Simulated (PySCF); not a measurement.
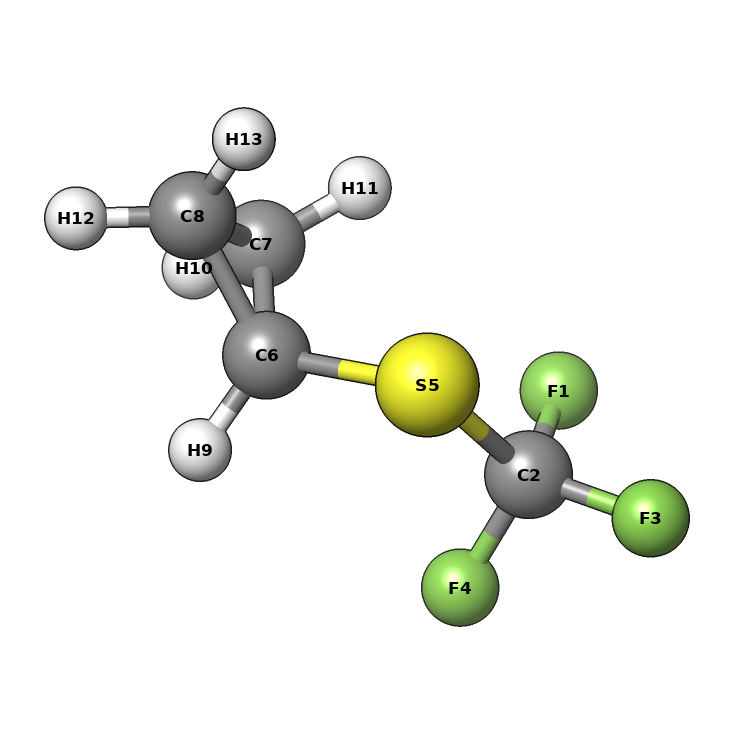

Computed geometry: PBE0-D3(BJ)/def2-SVP optimisation. No frequency run is at hand to confirm it as a minimum. Properties computed with B3LYP/pcJ-1 indirect spin-spin coupling, non-relativistic, gas phase (PySCF 2.14.0). Isotopes: 13C, 19F, 1H, 33S.

Give the spin–spin coupling constants of these pairs, with the number of bonds between them: F1/C2, C2/F3, C2/F4, F1/F3, F1/F4, F3/S5, F3/F4, F4/S5, F1/C6, F3/C6, F4/C6.

| pair | bonds apart | J (Hz) |
| --- | --- | --- |
| F1, C2 | 1 | −390.5 |
| C2, F3 | 1 | −373.4 |
| C2, F4 | 1 | −388.8 |
| F1, F3 | 2 | 43.2 |
| F1, F4 | 2 | 13.3 |
| F3, S5 | 2 | 18.9 |
| F3, F4 | 2 | 48.6 |
| F4, S5 | 2 | −4.4 |
| F1, C6 | 3 | 0.7 |
| F3, C6 | 3 | 4.8 |
| F4, C6 | 3 | 2.7 |

Density functionals are unreliable for couplings to fluorine, so those rows may be far off.

Run time: the B3LYP/pcJ-1 indirect spin-spin coupling run behind this (13 atoms in its input) took 77 s on one thread (processor not recorded).
